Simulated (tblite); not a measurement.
**Geometry relaxation of C$_{3}$H$_{7}$GeN$_{3}$O**

System: C$_{3}$H$_{7}$GeN$_{3}$O.
Method: GFN2-xTB geometry optimisation, gas phase (tblite 0.8.0).

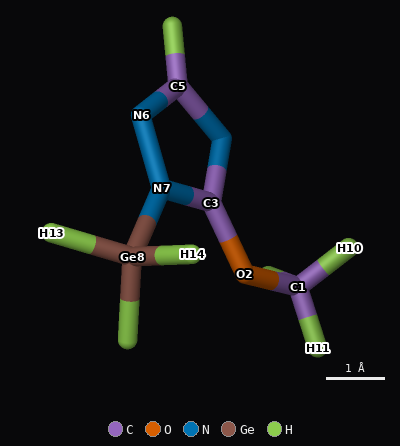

The structure as given in the input (stick view, seen at a tilt; atoms are numbered from 1 in the order of the input). Sticks mark near contacts. Bond lengths as drawn: C–H 1.08 to 1.11 Å, C–N 1.35 Å, C–O 1.38 to 1.43 Å, Ge–H 1.54 to 1.56 Å, Ge–N 1.86 Å and N–N 1.32 Å.

Results in brief:

```csv
quantity,value
outcome,converged
total energy,−674.1316 eV
hardware,"1 CPU thread, shared host"
wall time,0.99 s
peak memory,0.18 GiB
```

The input:
```
{"job": {"xc": "GFN2-xTB", "basis": "xTB", "kind": "relax"}, "charge": 0, "multiplicity": 1}
C      2.553200    -0.397400    -0.166300
O      1.138500    -0.628400    -0.198900
C      0.219800     0.377200     0.045200
N      0.528700     1.670600     0.299700
C     -0.692000     2.224100     0.471600
N     -1.701700     1.339700     0.303100
N     -1.114500     0.192700     0.025100
Ge    -2.015100    -1.418900    -0.205700
H      2.821300     0.348500    -0.940600
H      2.845800    -0.024000     0.840000
H      3.076500    -1.345200    -0.377200
H     -0.847400     3.267600     0.699600
H     -3.439200    -1.140600    -0.771800
H     -2.143900    -2.148800     1.151500
H     -1.234400    -2.309200    -1.197300
```

The first line tells a small driver script what to run in tblite; the rest is the geometry in Å.

Launch command:
```bash
OMP_NUM_THREADS=1 python <driver script> task.json out
```

Log:
```
step      E/eV     max force
  0    -673.67748    2.611
  1    -673.89917    0.742
  2    -673.94942    0.659
  3    -674.00757    0.560
  4    -674.03370    0.571
  5    -674.05126    0.394
  6    -674.06653    0.295
  7    -674.07660    0.238
  8    -674.08392    0.312
  9    -674.08968    0.255
 10    -674.09557    0.213
 11    -674.10125    0.209
 12    -674.10537    0.167
 13    -674.10769    0.160
 14    -674.10915    0.102
 15    -674.11017    0.075
 16    -674.11076    0.046
 17    -674.11109    0.043
 18    -674.11133    0.036
 19    -674.11153    0.034
 20    -674.11172    0.039
 21    -674.11192    0.037
 22    -674.11220    0.043
 23    -674.11257    0.045
 24    -674.11292    0.040
 25    -674.11313    0.036
 26    -674.11325    0.034
 27    -674.11336    0.034
 28    -674.11353    0.033
 29    -674.11373    0.037
 30    -674.11389    0.032
 31    -674.11399    0.023
 32    -674.11409    0.023
 33    -674.11420    0.029
 34    -674.11431    0.035
 35    -674.11439    0.030
 36    -674.11446    0.027
 37    -674.11455    0.030
 38    -674.11468    0.040
 39    -674.11484    0.047
 40    -674.11501    0.038
 41    -674.11516    0.029
 42    -674.11529    0.031
 43    -674.11545    0.036
 44    -674.11569    0.053
 45    -674.11611    0.082
 46    -674.11678    0.105
 47    -674.11755    0.091
 48    -674.11817    0.049
 49    -674.11851    0.048
 50    -674.11874    0.044
 51    -674.11904    0.049
 52    -674.11941    0.048
 53    -674.11967    0.034
 54    -674.11986    0.032
 55    -674.11995    0.027
 56    -674.12006    0.028
 57    -674.12017    0.037
 58    -674.12040    0.045
 59    -674.12072    0.057
 60    -674.12128    0.080
 61    -674.12217    0.090
 62    -674.12363    0.085
 63    -674.12553    0.102
 64    -674.12580    0.122
 65    -674.12640    0.164
 66    -674.12873    0.079
 67    -674.12935    0.071
 68    -674.13039    0.053
 69    -674.13072    0.049
 70    -674.13095    0.041
 71    -674.13109    0.031
 72    -674.13118    0.022
 73    -674.13123    0.017
 74    -674.13129    0.018
 75    -674.13137    0.024
 76    -674.13144    0.013
 77    -674.13147    0.011
 78    -674.13149    0.009
 79    -674.13149    0.007
 80    -674.13150    0.005
 81    -674.13150    0.005
 82    -674.13151    0.007
 83    -674.13151    0.010
 84    -674.13152    0.011
 85    -674.13153    0.007
 86    -674.13153    0.006
 87    -674.13154    0.005
 88    -674.13154    0.008
 89    -674.13155    0.007
 90    -674.13155    0.005
 91    -674.13155    0.005
 92    -674.13156    0.005
 93    -674.13156    0.006
 94    -674.13157    0.005
 95    -674.13157    0.004
 96    -674.13157    0.004
 97    -674.13157    0.002
```

Trajectory as extended XYZ (Å, eV, eV/Å), 12 frames, from step=0 to step=97:
```
15
Properties=species:S:1:pos:R:3:forces:R:3 step=0 energy=-673.67748
C     2.5532   -0.3974   -0.1663   -0.3560   0.7790   0.2200
O     1.1385   -0.6284   -0.1989   -1.3030   0.2310   0.1360
C     0.2198    0.3772    0.0452    2.3910   1.0480  -0.0480
N     0.5287    1.6706    0.2997   -1.0090  -1.5620  -0.1120
C    -0.6920    2.2241    0.4716   -0.9660  -1.3400  -0.3980
N    -1.7017    1.3397    0.3031    0.6030   2.3390   0.5060
N    -1.1145    0.1927    0.0251    1.1350  -1.4610  -0.2360
Ge   -2.0151   -1.4189   -0.2057   -0.5070  -0.5590  -0.2110
H     2.8213    0.3485   -0.9406   -0.0590  -0.2550   0.4250
H     2.8458   -0.0240    0.8400   -0.1090  -0.1310  -0.6000
H     3.0765   -1.3452   -0.3772   -0.5880   0.3130   0.1000
H    -0.8474    3.2676    0.6996    0.0190  -0.3860  -0.0770
H    -3.4392   -1.1406   -0.7718    0.7830   0.0780   0.3240
H    -2.1439   -2.1488    1.1515    0.1390   0.3900  -0.4540
H    -1.2344   -2.3092   -1.1973   -0.1740   0.5150   0.4240
15
Properties=species:S:1:pos:R:3:forces:R:3 step=8 energy=-674.08392
C     2.4915   -0.3643   -0.1595   -0.0140  -0.0560  -0.0060
O     1.0997   -0.6396   -0.1956    0.0300  -0.0390   0.0070
C     0.2790    0.3753    0.0399    0.0130  -0.0560  -0.0470
N     0.5398    1.6295    0.2996    0.0330   0.0020   0.0290
C    -0.6982    2.1586    0.4509   -0.0010   0.0570  -0.0040
N    -1.6714    1.3072    0.2928   -0.0310   0.0850   0.0240
N    -1.0477    0.1336    0.0181   -0.0500   0.0540   0.0130
Ge   -1.9940   -1.4103   -0.2053   -0.1580  -0.2580  -0.0770
H     2.7774    0.3713   -0.9175   -0.1130  -0.0370   0.0470
H     2.8017    0.0016    0.8239   -0.1050  -0.0050  -0.0530
H     2.9571   -1.3256   -0.3686    0.1160   0.0460   0.0010
H    -0.8486    3.1938    0.6817   -0.0230  -0.0140  -0.0120
H    -3.3480   -1.0790   -0.7353    0.1220   0.1850   0.0360
H    -2.1161   -2.0949    1.1153    0.0700   0.0330   0.0850
H    -1.2266   -2.2491   -1.1622    0.1110   0.0020  -0.0440
15
Properties=species:S:1:pos:R:3:forces:R:3 step=17 energy=-674.11109
C     2.4664   -0.3719   -0.1597    0.0180   0.0040   0.0020
O     1.0809   -0.6717   -0.1956    0.0210   0.0010   0.0120
C     0.2694    0.3543    0.0374   -0.0160   0.0080   0.0020
N     0.5417    1.6080    0.2977    0.0120   0.0050   0.0090
C    -0.6937    2.1471    0.4463    0.0230   0.0030  -0.0120
N    -1.6735    1.3029    0.2889    0.0110   0.0060  -0.0010
N    -1.0563    0.1249    0.0166   -0.0190  -0.0060   0.0040
Ge   -1.9820   -1.4328   -0.2098   -0.0250  -0.0260  -0.0050
H     2.7222    0.3747   -0.9142   -0.0360   0.0130  -0.0060
H     2.7531    0.0079    0.8230   -0.0240   0.0120   0.0110
H     2.9804   -1.3079   -0.3664   -0.0010  -0.0110  -0.0020
H    -0.8469    3.1818    0.6738    0.0250   0.0120  -0.0030
H    -3.3041   -0.9875   -0.7230    0.0120  -0.0130   0.0050
H    -2.0801   -2.0796    1.1359    0.0180  -0.0170  -0.0350
H    -1.1820   -2.2421   -1.1727   -0.0200   0.0090   0.0210
15
Properties=species:S:1:pos:R:3:forces:R:3 step=26 energy=-674.11325
C     2.4574   -0.3676   -0.1561    0.0050   0.0020   0.0020
O     1.0753   -0.6830   -0.1835    0.0000   0.0020   0.0090
C     0.2669    0.3465    0.0431   -0.0170  -0.0040   0.0060
N     0.5510    1.5987    0.2977   -0.0010  -0.0080   0.0010
C    -0.6792    2.1498    0.4407    0.0070  -0.0050  -0.0050
N    -1.6668    1.3137    0.2857   -0.0010   0.0020   0.0040
N    -1.0605    0.1274    0.0215   -0.0180  -0.0050   0.0020
Ge   -1.9853   -1.4332   -0.2111    0.0100  -0.0110   0.0000
H     2.6930    0.3835   -0.9128   -0.0010   0.0010  -0.0050
H     2.7386    0.0204    0.8250    0.0080   0.0010   0.0050
H     2.9824   -1.2969   -0.3643    0.0070  -0.0030   0.0010
H    -0.8192    3.1875    0.6647    0.0030   0.0010  -0.0110
H    -3.3090   -0.9895   -0.7210    0.0130  -0.0160   0.0230
H    -2.0624   -2.1067    1.1222   -0.0100   0.0170  -0.0080
H    -1.1868   -2.2425   -1.1736   -0.0050   0.0250  -0.0230
15
Properties=species:S:1:pos:R:3:forces:R:3 step=35 energy=-674.11439
C     2.4525   -0.3658   -0.1517    0.0020  -0.0030   0.0010
O     1.0723   -0.6923   -0.1675   -0.0010   0.0060   0.0050
C     0.2641    0.3391    0.0514   -0.0080   0.0010   0.0120
N     0.5547    1.5911    0.2983    0.0070   0.0010  -0.0060
C    -0.6720    2.1506    0.4344    0.0100  -0.0050  -0.0050
N    -1.6643    1.3188    0.2836    0.0000   0.0100   0.0060
N    -1.0643    0.1267    0.0295   -0.0120   0.0080  -0.0040
Ge   -1.9825   -1.4361   -0.2131   -0.0050   0.0050  -0.0020
H     2.6738    0.3861   -0.9123    0.0060  -0.0070   0.0010
H     2.7370    0.0284    0.8262    0.0090  -0.0030  -0.0020
H     2.9853   -1.2903   -0.3613    0.0010  -0.0030   0.0020
H    -0.8004    3.1922    0.6486   -0.0240  -0.0170  -0.0080
H    -3.3158   -1.0027   -0.7039    0.0000   0.0080   0.0040
H    -2.0557   -2.1168    1.1158    0.0190  -0.0090  -0.0090
H    -1.1891   -2.2209   -1.1999   -0.0040   0.0090   0.0040
15
Properties=species:S:1:pos:R:3:forces:R:3 step=44 energy=-674.11569
C     2.4499   -0.3710   -0.1433    0.0010  -0.0050   0.0010
O     1.0698   -0.7016   -0.1371   -0.0110   0.0490  -0.0020
C     0.2619    0.3342    0.0656   -0.0090   0.0330   0.0400
N     0.5548    1.5889    0.2979    0.0060   0.0320  -0.0100
C    -0.6707    2.1552    0.4215    0.0000  -0.0150  -0.0090
N    -1.6643    1.3238    0.2781   -0.0110   0.0020   0.0090
N    -1.0674    0.1267    0.0438   -0.0080   0.0120  -0.0210
Ge   -1.9841   -1.4322   -0.2159    0.0160  -0.0120  -0.0060
H     2.6593    0.3756   -0.9125   -0.0050  -0.0070   0.0030
H     2.7497    0.0308    0.8269   -0.0070  -0.0030   0.0010
H     2.9829   -1.2948   -0.3541   -0.0030  -0.0170   0.0010
H    -0.8067    3.1998    0.6191    0.0250  -0.0410  -0.0080
H    -3.3308   -1.0020   -0.6722    0.0120   0.0110   0.0160
H    -2.0121   -2.1468    1.0954    0.0010  -0.0170   0.0050
H    -1.1966   -2.1784   -1.2351   -0.0080  -0.0210  -0.0200
15
Properties=species:S:1:pos:R:3:forces:R:3 step=52 energy=-674.11941
C     2.4393   -0.3870   -0.1182    0.0100  -0.0160   0.0040
O     1.0572   -0.7019   -0.0560    0.0190  -0.0380  -0.0220
C     0.2556    0.3437    0.1111    0.0200  -0.0120  -0.0310
N     0.5484    1.6050    0.2970    0.0030   0.0160   0.0020
C    -0.6789    2.1735    0.3826   -0.0090   0.0070   0.0230
N    -1.6716    1.3377    0.2599   -0.0230   0.0270  -0.0090
N    -1.0724    0.1330    0.0778   -0.0010   0.0250   0.0150
Ge   -1.9639   -1.4332   -0.2240   -0.0110   0.0220  -0.0330
H     2.6284    0.3383   -0.9133    0.0000  -0.0110   0.0270
H     2.7804    0.0303    0.8320   -0.0190   0.0050  -0.0160
H     2.9530   -1.3234   -0.3273   -0.0090   0.0100   0.0080
H    -0.8111    3.2244    0.5398   -0.0100  -0.0060  -0.0010
H    -3.3428   -0.9915   -0.5584    0.0190  -0.0150   0.0190
H    -1.8851   -2.2489    1.0227    0.0120  -0.0050   0.0330
H    -1.2408   -2.0920   -1.3478   -0.0020  -0.0090  -0.0200
15
Properties=species:S:1:pos:R:3:forces:R:3 step=61 energy=-674.12217
C     2.4253   -0.4092   -0.0961    0.0100   0.0470  -0.0150
O     1.0380   -0.7034   -0.0477    0.0510  -0.0260   0.0180
C     0.2509    0.3556    0.1105    0.0040  -0.0250   0.0120
N     0.5482    1.6168    0.2921   -0.0060   0.0030  -0.0250
C    -0.6792    2.1895    0.3707    0.0010   0.0030  -0.0220
N    -1.6739    1.3559    0.2516   -0.0200   0.0190  -0.0300
N    -1.0773    0.1494    0.0789   -0.0220   0.0150   0.0060
Ge   -1.9411   -1.4286   -0.2321   -0.0540  -0.0450  -0.0170
H     2.6222    0.3058   -0.8971    0.0540  -0.0090  -0.0380
H     2.7606    0.0306    0.8465   -0.0310  -0.0550   0.0080
H     2.9380   -1.3515   -0.2867   -0.0640   0.0560   0.0290
H    -0.8151    3.2437    0.5020    0.0220  -0.0150   0.0440
H    -3.3529   -1.0219   -0.4573    0.0250  -0.0040   0.0170
H    -1.7574   -2.2907    0.9737    0.0220   0.0150   0.0080
H    -1.2907   -2.0341   -1.4309    0.0080   0.0210   0.0060
15
Properties=species:S:1:pos:R:3:forces:R:3 step=70 energy=-674.13095
C     2.3910   -0.4391   -0.0527    0.0050  -0.0040  -0.0010
O     0.9964   -0.6951   -0.0908    0.0150  -0.0120   0.0000
C     0.2269    0.3763    0.0727    0.0060   0.0000  -0.0090
N     0.5423    1.6316    0.2593   -0.0040   0.0030   0.0090
C    -0.6780    2.2185    0.3438   -0.0040   0.0070  -0.0220
N    -1.6849    1.3996    0.2188   -0.0030   0.0040   0.0090
N    -1.1039    0.1863    0.0440    0.0020   0.0130  -0.0340
Ge   -1.9038   -1.4299   -0.2468    0.0030  -0.0070   0.0400
H     2.6778    0.2355   -0.8628   -0.0120  -0.0060   0.0120
H     2.6671    0.0159    0.9009    0.0040  -0.0020  -0.0060
H     2.8786   -1.4043   -0.1710    0.0010   0.0040   0.0010
H    -0.7950    3.2720    0.4925   -0.0050   0.0050   0.0170
H    -3.3582   -1.1347   -0.2205   -0.0140   0.0060   0.0090
H    -1.4446   -2.3162    0.8634   -0.0080  -0.0050  -0.0200
H    -1.4162   -1.9084   -1.5728    0.0160  -0.0050  -0.0050
15
Properties=species:S:1:pos:R:3:forces:R:3 step=79 energy=-674.13149
C     2.3918   -0.4395   -0.0538    0.0020   0.0000   0.0000
O     0.9973   -0.6932   -0.1003    0.0020  -0.0010  -0.0010
C     0.2276    0.3789    0.0616    0.0010   0.0000   0.0010
N     0.5416    1.6332    0.2582    0.0000  -0.0020   0.0070
C    -0.6793    2.2188    0.3461    0.0000   0.0000  -0.0020
N    -1.6853    1.3999    0.2146   -0.0020   0.0000  -0.0030
N    -1.1031    0.1890    0.0274    0.0000   0.0010  -0.0020
Ge   -1.9046   -1.4303   -0.2439    0.0010   0.0050   0.0020
H     2.6827    0.2364   -0.8608   -0.0010   0.0010   0.0010
H     2.6640    0.0134    0.9018    0.0010   0.0010   0.0010
H     2.8795   -1.4046   -0.1710   -0.0010   0.0000  -0.0020
H    -0.7980    3.2700    0.5106    0.0000  -0.0010  -0.0010
H    -3.3587   -1.1305   -0.2209   -0.0030   0.0000   0.0000
H    -1.4521   -2.3129    0.8710    0.0020   0.0000   0.0020
H    -1.4078   -1.9207   -1.5626   -0.0020  -0.0040  -0.0030
15
Properties=species:S:1:pos:R:3:forces:R:3 step=88 energy=-674.13154
C     2.3931   -0.4384   -0.0549    0.0000  -0.0010   0.0010
O     0.9987   -0.6927   -0.1018   -0.0010  -0.0010   0.0030
C     0.2283    0.3785    0.0623   -0.0010   0.0000  -0.0030
N     0.5418    1.6322    0.2635   -0.0010  -0.0010   0.0000
C    -0.6792    2.2180    0.3478   -0.0010  -0.0020  -0.0020
N    -1.6850    1.3997    0.2107   -0.0010  -0.0020   0.0000
N    -1.1024    0.1890    0.0228    0.0000  -0.0010   0.0000
Ge   -1.9060   -1.4304   -0.2437    0.0030   0.0070   0.0010
H     2.6840    0.2391   -0.8606   -0.0030   0.0010   0.0010
H     2.6651    0.0128    0.9015    0.0020   0.0000   0.0010
H     2.8805   -1.4033   -0.1742    0.0020   0.0000  -0.0010
H    -0.7985    3.2690    0.5133    0.0010  -0.0010   0.0010
H    -3.3600   -1.1288   -0.2245    0.0020   0.0010   0.0010
H    -1.4566   -2.3093    0.8757    0.0010   0.0020  -0.0010
H    -1.4082   -1.9274   -1.5597   -0.0020  -0.0020  -0.0010
15
Properties=species:S:1:pos:R:3:forces:R:3 step=97 energy=-674.13157
C     2.3931   -0.4386   -0.0534   -0.0010   0.0000  -0.0010
O     0.9987   -0.6936   -0.0978    0.0000   0.0010   0.0010
C     0.2283    0.3780    0.0633    0.0000   0.0010  -0.0010
N     0.5416    1.6317    0.2653    0.0000   0.0000   0.0000
C    -0.6794    2.2178    0.3466    0.0000  -0.0010  -0.0010
N    -1.6851    1.4000    0.2068    0.0010  -0.0010   0.0000
N    -1.1024    0.1892    0.0201    0.0010  -0.0010   0.0000
Ge   -1.9059   -1.4300   -0.2447   -0.0010   0.0010   0.0010
H     2.6812    0.2397   -0.8593    0.0010   0.0010   0.0020
H     2.6671    0.0119    0.9029    0.0000  -0.0010  -0.0010
H     2.8811   -1.4031   -0.1748    0.0000   0.0010   0.0000
H    -0.7984    3.2688    0.5125    0.0000   0.0000   0.0000
H    -3.3597   -1.1284   -0.2189    0.0000   0.0000   0.0000
H    -1.4504   -2.3083    0.8725   -0.0010  -0.0010   0.0000
H    -1.4143   -1.9271   -1.5630   -0.0010   0.0000  -0.0010
```

Hardware: one thread of Arm Neoverse N1. The machine was shared with other jobs.
